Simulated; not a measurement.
## Electronic structure of CH₆ClNOSi (SMILES N[SiH2]C(O)Cl) in real space

Input

```
crystal:
  periodic: [false, false, false]
  atoms:
    - { symbol: "N", position_ang: [-1.5116, -0.0211, -0.7677] }
    - { symbol: Si, position_ang: [0.1443, 0.085, -0.8708] }
    - { symbol: C, position_ang: [0.9522, 0.0788, 0.8022] }
    - { symbol: O, position_ang: [0.5409, -0.8211, 1.7872] }
    - { symbol: Cl, position_ang: [0.842, 1.6995, 1.513] }
    - { symbol: H, position_ang: [-1.9379, 0.0678, -1.7251] }
    - { symbol: H, position_ang: [-1.8069, -0.8773, -0.3942] }
    - { symbol: H, position_ang: [0.5451, -1.1009, -1.6575] }
    - { symbol: H, position_ang: [0.4926, 1.2913, -1.6461] }
    - { symbol: H, position_ang: [2.0542, -0.13, 0.722] }
    - { symbol: H, position_ang: [-0.2496, -0.3289, 2.2577] }
basis:
  gaussian: { orbitals: def2-SVP }
hamiltonian:
  xc: pbe0
relax:
  f_tol: 0.015
  max_steps: 40
output:
  orbitals: {}
```

Command:

```sh
dft run input.yaml --threads 2 --pin off --max-ram 3072MiB --backend cpu --events-out ev --progress --plain --runs-dir out
```

The fields are those of the relaxed geometry.

Method: RKS PBE0/def2-SVP.

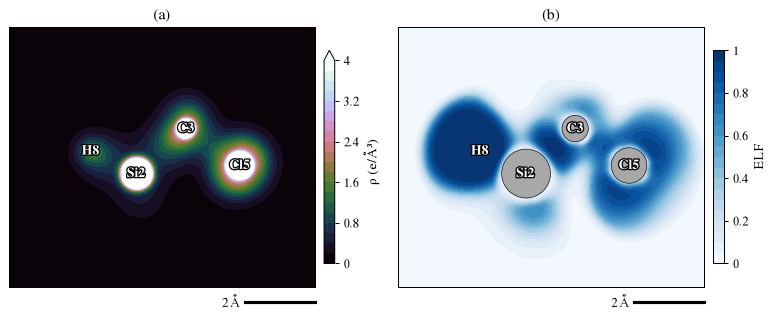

Figure 1. (a) total electron density; (b) electron localisation function on the plane of atoms Si2, C3 and Cl5. Grey discs cover the atomic cores in the ELF map.

Question: Describe what can be read from this map.

Answer: Atoms in the plane: Si, C, Cl and H.
C–Cl (1.87 Å): ρ at the midpoint is about 1.1 e/Å³; the ELF peaks at about 0.85 between the atoms; a covalent bond.
C–Si (1.91 Å): the density is about 0.97 e/Å³ at the midpoint; the ELF peaks at about 1 between the atoms (a shared electron pair).
The ELF also peaks beside Cl5, away from the bonds: lone-pair regions.

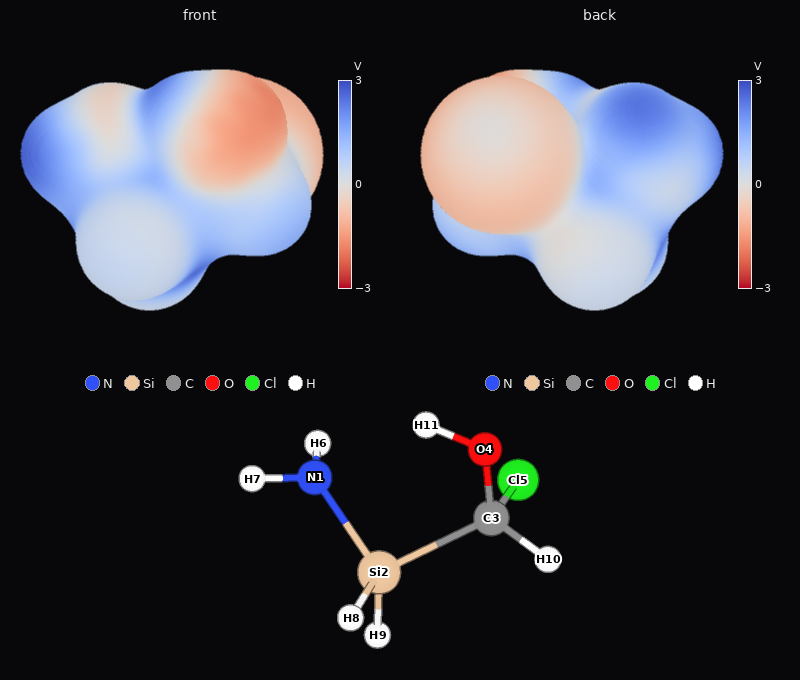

Figure 2. The molecular electrostatic potential painted on the density surface at 0.004 e/bohr³, seen from the front and from behind; red is negative and blue positive. The bare structure is drawn below in the same view.

Question: Describe the electrostatic potential map.

Answer: The most negative region (about −1.7 V, or −39 kcal/mol for a unit charge) lies over O4, the most positive (about +2.6 V, or +60 kcal/mol for a unit charge) over H7. O4 is a likely acceptor of a hydrogen bond.

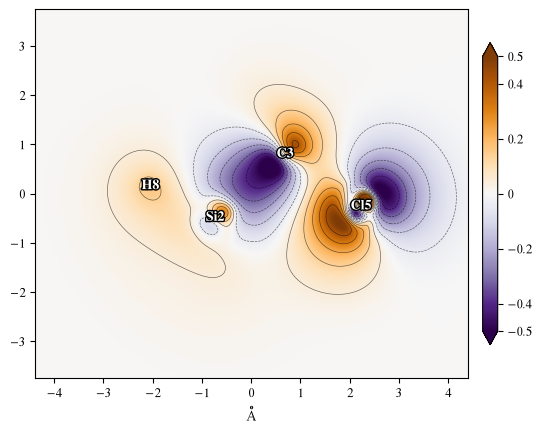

Figure 3. The HOMO on the plane of atoms Si2, C3 and Cl5 (values in Å⁻³ᐟ²; the overall sign is arbitrary).

Question: What is the character of this orbital?

Answer: By Hirshfeld shares it lies mainly on Cl5 (about 40 %), C3 (about 15 %), O4 (about 15 %), Si2 (about 10 %) and N1 (about 5 %). Its energy is −7.56 eV.

The PBE0/def2-SVP relaxation behind this (11 atoms in its input) needed 69 s on 2 threads of Arm Neoverse V1, with a peak memory of 0.24 GiB. The host was shared, so the time is rough. The program was a development build.
